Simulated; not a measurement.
**C$_{3}$H$_{3}$F$_{3}$ (SMILES FC=CC(F)F): density, localisation and related maps**

The calculation's input:

```
crystal:
  periodic: [false, false, false]
  atoms:
    - {symbol: F, position_ang: [1.506137, -2.081453, -0.055177]}
    - {symbol: C, position_ang: [1.060764, -0.836903, 0.088876]}
    - {symbol: C, position_ang: [-0.203670, -0.525389, -0.119383]}
    - {symbol: C, position_ang: [-0.714306, 0.860383, 0.042862]}
    - {symbol: F, position_ang: [-1.284969, 1.284949, -1.117992]}
    - {symbol: F, position_ang: [0.285956, 1.726949, 0.342710]}
    - {symbol: H, position_ang: [1.835844, -0.142428, 0.388604]}
    - {symbol: H, position_ang: [-0.921615, -1.281739, -0.413504]}
    - {symbol: H, position_ang: [-1.475642, 0.949332, 0.826005]}
basis:
  gaussian: {orbitals: def2-TZVPP}
hamiltonian: {xc: pbe0, dispersion: d4}
output: {orbitals: {seedname: orbitals}}
```

Run with:

```sh
dft run in.yaml --threads 4 --pin off --events-out ev --progress --plain --max-ram 10444MiB
```

Geometry: PBE0-D4/def2-TZVP.

Theory: RKS PBE0-D4/def2-TZVPP.

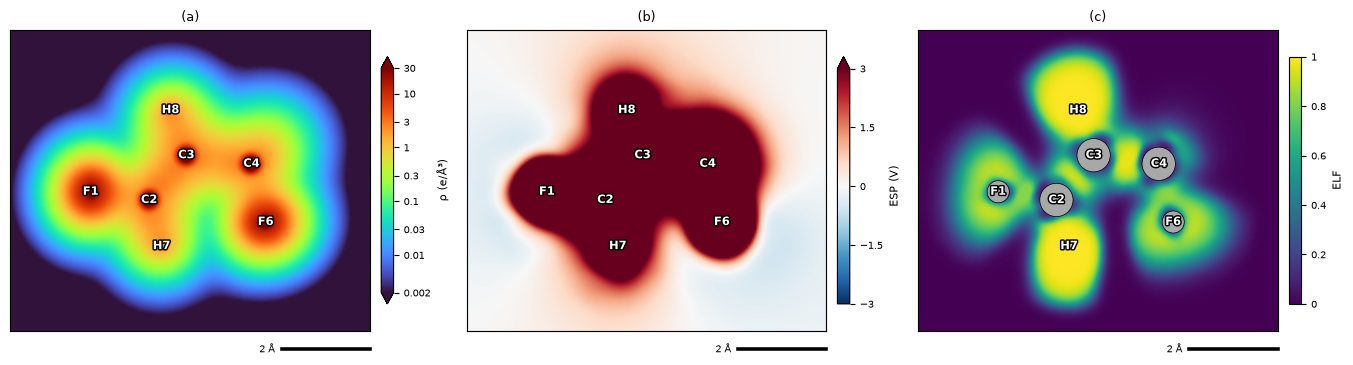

Figure 1. (a) total electron density; (b) electrostatic potential; (c) electron localisation function on the plane of atoms C3, C4 and F6. Grey discs cover the atomic cores in the ELF map.

Q: Interpret the plot.

A: The plane passes through F, C and H nuclei. C–C (1.32 Å): the density is about 2.5 e/Å³ at the midpoint; the ELF peaks at about 0.90 between the atoms; a multiple bond. C–F (1.33 Å): ρ is about 2.4 e/Å³ halfway; the ELF peaks at about 0.80 between the atoms (a shared but strongly polarised pair). C–H (1.08 Å): ρ at the midpoint is about 2.2 e/Å³; the ELF climbs to about 1 towards the hydrogen, as it does in any bond to H: an ordinary covalent bond to hydrogen. C–C (1.49 Å): ρ at the midpoint is about 1.9 e/Å³; the ELF peaks at about 0.95 between the atoms (a shared electron pair). The ELF also peaks beside F6 and F1, away from the bonds: lone-pair regions. In this plane, outside the dense part of the molecule, the potential is most negative (−0.6 V) near F6.

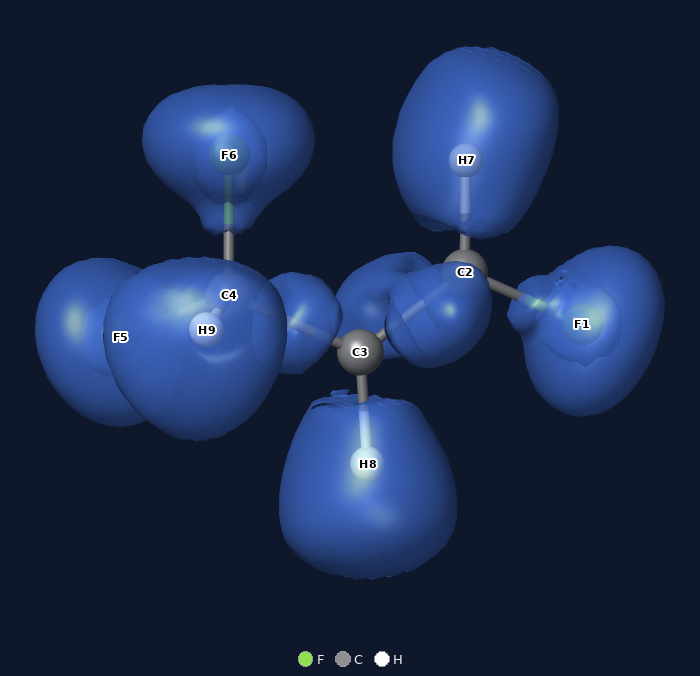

Figure 2. Isosurface of the ELF at 0.75 (blue), seen at a tilt. Core shells and regions of very low density are left out.

Q: Describe the localisation domains.

A: At this value the surface marks out two regions between bonded C–C atoms (shared pairs), three regions around hydrogen nuclei and three regions on F in which the atom's valence shell and bonds are merged.

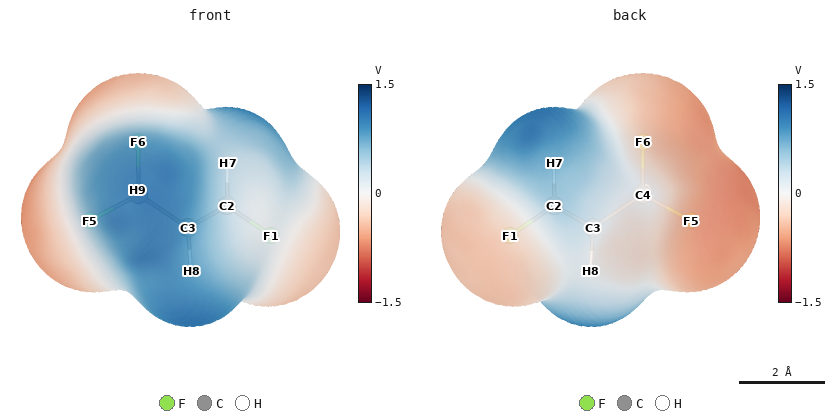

Figure 3. The molecular electrostatic potential painted on the density surface at 0.001 e/bohr³, seen from the front and from behind; the colour scale runs from red (negative) to blue (positive).

Q: Which sites attract a positive test charge, and which a negative one?

A: A positive charge is drawn to the negative regions and a negative charge to the positive ones. The most negative region (about −0.7 V) lies over F5, the most positive (about +1.1 V) over the C and H atoms.

Timing: the PBE0-D4/def2-TZVPP single point behind this (9 atoms in its input) took 1.6 s of wall time on 4 threads of Arm Neoverse V2. The host was shared with other jobs. The program was a development build.
